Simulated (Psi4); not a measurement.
# C2H5O (ethoxy radical) at 3 levels

We compute a comparison of 3 runs (UHF/def2-SVP, UB3LYP/6-31G*, UPBE0/def2-SVP) of C2H5O (ethoxy radical). 

Program for the calculation: Psi4 1.11.

## (1) The structure to begin with

The species is C2H5O (8 atoms), meant as a doublet with charge 0. SMILES: `CC[O]`. The shape is that of a PBE0-D4/def2-TZVP optimisation.

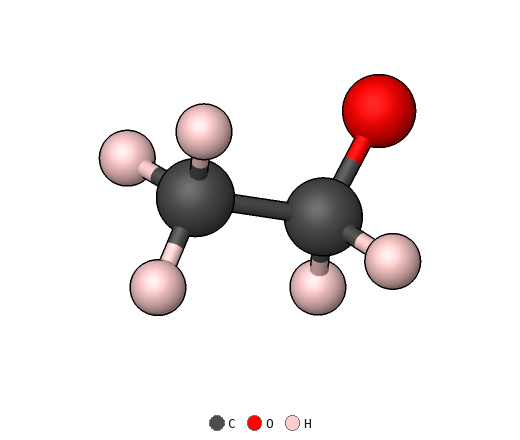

Viewed from a chosen angle; carbon dark grey, oxygen red, hydrogen pink.

## (2) Energy and forces at UHF/def2-SVP (run 1)

The input, calc.py:

```python
import psi4

psi4.set_memory('1600 MB')
psi4.set_num_threads(1)
psi4.set_output_file('output.dat', False)

m = psi4.geometry("""
0 2
C
C 1 1.515236
O 2 1.356002 1 115.93662
H 1 1.093025 2 110.84529 3 -179.90281
H 1 1.091697 4 108.38514 2 121.37704
H 1 1.091632 5 108.21488 4 -117.35388
H 2 1.108033 3 107.16869 1 125.47146
H 2 1.108149 7 102.36424 3 -112.43052
symmetry c1
no_reorient
no_com
""")

options = {'basis': 'def2-SVP', 'reference': 'uhf', 'puream': True, 'e_convergence': 1e-09, 'd_convergence': 1e-08, 'scf_type': 'pk', 'maxiter': 200}
psi4.set_options(options)

energy_value, wavefunction = psi4.gradient("hf", return_wfn=True)
psi4.oeprop(wavefunction, "DIPOLE", "MULLIKEN_CHARGES", "QUADRUPOLE")
print('gradient / Eh bohr^-1')
print(energy_value.np.round(6))
print(f'energy = {wavefunction.energy():.10f} Eh')
```

Launch:

```
$ python calc.py
```

output.dat:

```text
[...]
  Running in c1 symmetry.
[...]
  Nuclear repulsion =   74.512149881014849
[...]
  Multiplicity = 2
[...]
  Nalpha       = 13
  Nbeta        = 12
[...]
    Number of basis functions: 67
[...]
   @UHF iter   1:  -153.16042314281722   -6.33398e-01   6.48348e-03 ADIIS/DIIS
[...]
   @UHF iter  22:  -153.34373495804371   -2.92744e-12   7.14718e-09 DIIS
[...]
   @S^2 Observed:                7.580412372E-01
[...]
  @UHF Final Energy:  -153.34373495804371
   => Energetics <=
    Nuclear Repulsion Energy =             74.5121498810148495
    One-Electron Energy =                -355.8440539924642962
    Two-Electron Energy =                 127.9881691534057211
    Total Energy =                       -153.3437349580437115
  UHF NO Occupations:
  HONO-2 :   11  A 1.9985460
  HONO-1 :   12  A 1.9983043
[...]
  -Total Gradient:
     Atom            X                  Y                   Z
    ------   -----------------  -----------------  -----------------
       1        0.000056006967     0.002581329689     0.000830022230
       2       -0.000118478171    -0.026222315802    -0.007666888500
       3        0.000031090276     0.012761826912    -0.002305990140
       4        0.000005699462     0.000919605102    -0.000943463105
       5       -0.000469578986    -0.000141845383     0.000422457449
       6        0.000435867940    -0.000127969214     0.000420515903
       7       -0.002487365974     0.005124337171     0.004620007001
       8        0.002546758486     0.005105031526     0.004623339162
[...]
 Multipole Moments:
 ------------------------------------------------------------------------------------
     Multipole            Electronic (a.u.)      Nuclear  (a.u.)        Total (a.u.)
 ------------------------------------------------------------------------------------
 L = 1.  Multiply by 2.5417464519 to convert [e a0] to [Debye]
 Dipole X            :         -0.0010908            0.0018000            0.0007093
 Dipole Y            :         -2.2633433            2.9557491            0.6924058
 Dipole Z            :          2.8175272           -3.1530424           -0.3355151
 Magnitude           :                                                    0.7694133
 L = 2.  Multiply by 1.3450342976 to convert [e a0^2] to [Debye ang]
 Quadrupole XX       :        -24.3826269           10.9096947          -13.4729322
 Quadrupole XY       :          0.0059274           -0.0019569            0.0039706
[...]
```

On the terminal:

```text
gradient / Eh bohr^-1
[[ 5.6000e-05  2.5810e-03  8.3000e-04]
 [-1.1800e-04 -2.6222e-02 -7.6670e-03]
 [ 3.1000e-05  1.2762e-02 -2.3060e-03]
 [ 6.0000e-06  9.2000e-04 -9.4300e-04]
 [-4.7000e-04 -1.4200e-04  4.2200e-04]
 [ 4.3600e-04 -1.2800e-04  4.2100e-04]
 [-2.4870e-03  5.1240e-03  4.6200e-03]
 [ 2.5470e-03  5.1050e-03  4.6230e-03]]
energy = -153.3437349580 Eh
```

Run time: 3.3 s. Hardware: 1 thread of AMD EPYC 7B13 (Zen 3), shared host; peak memory 0.22 GiB.

## (3) A single-point energy at UB3LYP/6-31G(d) (Cartesian functions) (run 2)

The input, c2h5o.py:

```python
import psi4

psi4.set_memory(1600000000)
psi4.set_num_threads(1)
psi4.core.set_output_file('run.log', False)

m = psi4.geometry("""
0 2
C     -0.448800     0.594100    -0.264500
C      0.392800    -0.560600     0.239800
O      1.676500    -0.263400     0.560000
H     -1.464700     0.263300    -0.495200
H     -0.010900     1.018500    -1.170000
H     -0.505800     1.382200     0.488700
H      0.422200    -1.394700    -0.489000
H     -0.061300    -1.039300     1.130100
units angstrom
symmetry c1
no_reorient
no_com
""")

psi4.set_options({
    'reference': 'uks',
    'puream': False,
    'e_convergence': 1e-09,
    'd_convergence': 1e-08,
    'scf_type': 'pk',
    'dft_radial_points': 99,
    'dft_spherical_points': 590,
    'maxiter': 200,
})

e_tot, wfn = psi4.energy('b3lyp/6-31G*', return_wfn=True)
psi4.oeprop(wfn, 'DIPOLE', 'QUADRUPOLE', 'WIBERG_LOWDIN_INDICES')
print(f'total energy {e_tot:.8f} hartree = {e_tot * 27.211386:.5f} eV')
```

Launch:

```
$ python c2h5o.py
```

run.log:

```text
[...]
  Running in c1 symmetry.
[...]
  Nuclear repulsion =   74.512142623953608
[...]
  Multiplicity = 2
[...]
  Nalpha       = 13
  Nbeta        = 12
[...]
    Number of basis functions: 55
[...]
   @UKS iter   1:  -154.15951307734105   -3.70379e-01   1.15165e-02 ADIIS/DIIS
[...]
   @UKS iter  17:  -154.37020934062210   -2.27374e-13   1.81489e-09 DIIS
[...]
   @S^2 Observed:                7.530797838E-01
[...]
    Orbital Energies [Eh]
    ---------------------
    Alpha Occupied:
       1A    -19.183359     2A    -10.242727     3A    -10.179885
       4A     -1.025544     5A     -0.746525     6A     -0.615712
       7A     -0.495677     8A     -0.458583     9A     -0.420834
      10A     -0.391624    11A     -0.383336    12A     -0.313574
      13A     -0.276864
    Alpha Virtual:
      14A      0.098387    15A      0.137712    16A      0.138641
      17A      0.163350    18A      0.184646    19A      0.208615
      20A      0.242044    21A      0.522891    22A      0.532376
      23A      0.568571    24A      0.580784    25A      0.652436
[...]
  @UKS Final Energy:  -154.37020934062210
   => Energetics <=
    Nuclear Repulsion Energy =             74.5121426239536078
    One-Electron Energy =                -356.4338648305154607
    Two-Electron Energy =                 144.7546535958579170
    DFT Exchange-Correlation Energy =     -17.2031407299181573
    Empirical Dispersion Energy =           0.0000000000000000
    VV10 Nonlocal Energy =                  0.0000000000000000
    Total Energy =                       -154.3702093406220968
[...]
 Multipole Moments:
 ------------------------------------------------------------------------------------
     Multipole            Electronic (a.u.)      Nuclear  (a.u.)        Total (a.u.)
 ------------------------------------------------------------------------------------
 L = 1.  Multiply by 2.5417464519 to convert [e a0] to [Debye]
 Dipole X            :        -22.3766625           21.6477576           -0.7289048
 Dipole Y            :          2.9805317           -3.1675589           -0.1870272
 Dipole Z            :         -7.3508070            7.1741563           -0.1766507
 Magnitude           :                                                    0.7729728
 L = 2.  Multiply by 1.3450342976 to convert [e a0^2] to [Debye ang]
 Quadrupole XX       :       -114.3778579           97.1429864          -17.2348715
 Quadrupole XY       :         29.0837340          -28.8354291            0.2483050
[...]
```

The script printed:

```text
total energy -154.37020934 hartree = -4200.62735 eV
```

It took 25 s on 1 thread of AMD EPYC 7B13 (Zen 3), shared host; peak memory 0.92 GiB.

## (4) Energy and gradient at UPBE0/def2-SVP (run 3)

The input, c2h5o.json:

```json
{
 "schema_name": "qcschema_input",
 "schema_version": 1,
 "molecule": {
  "schema_name": "qcschema_molecule",
  "schema_version": 2,
  "symbols": ["C", "C", "O", "H", "H", "H", "H", "H"],
  "geometry": [-0.84810908, 1.12268629, -0.49983256, 0.74228442, -1.05938047, 0.45315632, 3.16812585, -0.49775386, 1.05824663, -2.76788185, 0.49756489, -0.93579238, -0.02059801, 1.92468606, -2.21097957, -0.95582347, 2.61197945, 0.92350916, 0.79784237, -2.63560103, -0.92407607, -0.11584021, -1.96399236, 2.13557949],
  "molecular_charge": 0,
  "molecular_multiplicity": 2,
  "fix_symmetry": "c1",
  "fix_com": true,
  "fix_orientation": true
 },
 "driver": "gradient",
 "model": {
  "method": "pbe0",
  "basis": "def2-SVP"
 },
 "keywords": {
  "reference": "uks",
  "puream": true,
  "e_convergence": 1e-09,
  "d_convergence": 1e-08,
  "scf_type": "pk",
  "dft_radial_points": 99,
  "dft_spherical_points": 590,
  "maxiter": 200
 }
}
```

Launch:

```
$ psi4 --qcschema c2h5o.json -n 1 --memory 1600MB
```

stdout:

```text
[...]
  Running in c1 symmetry.
[...]
  Nuclear repulsion =   74.512142631018449
[...]
  Multiplicity = 2
[...]
  Nalpha       = 13
  Nbeta        = 12
[...]
    Number of basis functions: 67
[...]
   @UKS iter   1:  -153.88042561104845   -3.55180e-01   8.85319e-03 ADIIS/DIIS
[...]
   @UKS iter  17:  -154.07479900345277   -9.66338e-13   4.84598e-09 DIIS
[...]
   @S^2 Observed:                7.534628863E-01
[...]
  @UKS Final Energy:  -154.07479900345277
   => Energetics <=
    Nuclear Repulsion Energy =             74.5121426310184489
    One-Electron Energy =                -356.2083500561105893
    Two-Electron Energy =                 143.6142605413802755
    DFT Exchange-Correlation Energy =     -15.9928521197408884
    Empirical Dispersion Energy =           0.0000000000000000
    VV10 Nonlocal Energy =                  0.0000000000000000
    Total Energy =                       -154.0747990034527675
[...]
 Multipole Moments:
 ------------------------------------------------------------------------------------
     Multipole            Electronic (a.u.)      Nuclear  (a.u.)        Total (a.u.)
 ------------------------------------------------------------------------------------
 L = 1.  Multiply by 2.5417464519 to convert [e a0] to [Debye]
 Dipole X            :        -22.3852756           21.6477577           -0.7375180
 Dipole Y            :          2.9710891           -3.1675589           -0.1964698
 Dipole Z            :         -7.3514156            7.1741562           -0.1772594
 Magnitude           :                                                    0.7835522
[...]
  -Total Gradient:
     Atom            X                  Y                   Z
    ------   -----------------  -----------------  -----------------
       1       -0.001387243891     0.004406530068    -0.001352291181
       2       -0.005650001156    -0.005385877504    -0.000517939308
       3        0.000983718221     0.000200535747     0.000253602993
       4        0.005171458951     0.001160071265     0.001292985492
       5       -0.002276958751    -0.002420665666     0.004634341929
       6        0.000234587429    -0.004292180558    -0.003806004904
       7        0.000443873208     0.003927119316     0.003175887643
       8        0.002489741214     0.002407679212    -0.003678544131
[...]
```

The result, in JSON:

```text
{
 "driver": "gradient",
 "model": {
  "method": "pbe0",
  "basis": "def2-SVP"
 },
 "success": true,
 "return_result": [-0.0013872438910568748, 0.004406530067894123, -0.001352291181442167, -0.005650001155882725, -0.005385877504012606, -0.0005179393076462716, 0.000983718220515517, 0.00020053574654552847, 0.0002536029934206152, 0.005171458950928937, 0.0011600712649396175, 0.0012929854920719006, -0.002276958750645583, -0.0024206656656061976, 0.004634341929046187, 0.0002345874287707425, -0.004292180558263414, -0.003806004904253729, 0.000443873208339606, 0.003927119315891209, 0.003175887642933445, 0.002489741214145816, 0.002407679211941488, -0.0036785441312788547],
 "properties": {
  "calcinfo_nbasis": 67,
  "calcinfo_nmo": 67,
  "calcinfo_nalpha": 13,
  "calcinfo_nbeta": 12,
  "calcinfo_natom": 8,
  "nuclear_repulsion_energy": 74.51214263101845,
  "return_energy": -154.07479900345277,
  "return_gradient": [-0.0013872438910568748, 0.004406530067894123, -0.001352291181442167, -0.005650001155882725, -0.005385877504012606, -0.0005179393076462716, 0.000983718220515517, 0.00020053574654552847, 0.0002536029934206152, 0.005171458950928937, 0.0011600712649396175, 0.0012929854920719006, -0.002276958750645583, -0.0024206656656061976, 0.004634341929046187, 0.0002345874287707425, -0.004292180558263414, -0.003806004904253729, 0.000443873208339606, 0.003927119315891209, 0.003175887642933445, 0.002489741214145816, 0.002407679211941488, -0.0036785441312788547],
  "scf_one_electron_energy": -356.2083500561106,
  "scf_two_electron_energy": 143.61426054138028,
  "scf_xc_energy": -15.992852119740888,
  "scf_dipole_moment": [-0.7375179524862752, -0.19646983589855038, -0.17725938065573033],
  "scf_total_energy": -154.07479900345277,
  "scf_total_gradient": [-0.0013872438910568748, 0.004406530067894123, -0.001352291181442167, -0.005650001155882725, -0.005385877504012606, -0.0005179393076462716, 0.000983718220515517, 0.00020053574654552847, 0.0002536029934206152, 0.005171458950928937, 0.0011600712649396175, 0.0012929854920719006, -0.002276958750645583, -0.0024206656656061976, 0.004634341929046187, 0.0002345874287707425, -0.004292180558263414, -0.003806004904253729, 0.000443873208339606, 0.003927119315891209, 0.003175887642933445, 0.002489741214145816, 0.002407679211941488, -0.0036785441312788547],
  "scf_iterations": 17
 }
}
```

It took 31 s on 1 thread of AMD EPYC 7B13 (Zen 3), shared host; peak memory 1.1 GiB.

## (5) The series

```csv
run,level,task,Cartesian functions,energy (Eh),dipole moment (D),HOMO energy (eV),LUMO energy (eV),wall time
1,UHF/def2-SVP,gradient,no,-153.343735,1.96,-11.87,3.33,3.3 s
2,UB3LYP/6-31G* (Cartesian functions),energy,yes,-154.370209,1.96,-6.98,-3.51,25 s
3,UPBE0/def2-SVP,gradient,no,-154.074799,1.99,-7.39,-3.10,31 s
```

## (6) Results

```
                                 quantity          value
                      run 3: total energy  -154.07480 Eh
                     run 3: dipole moment         1.99 D
run 3: HOMO energy (highest over α and β)       -7.39 eV
 run 3: LUMO energy (lowest over α and β)       -3.10 eV
                              run 3: ⟨S²⟩          0.753
          run 3: largest force on an atom     0.402 eV/Å
```

In words: The dipole moment (its size) runs from 1.96 D (UHF/def2-SVP) to 1.99 D (UPBE0/def2-SVP). Totals of different functionals can't be ranked against each other. All runs together took 59 s, the longest 31 s.
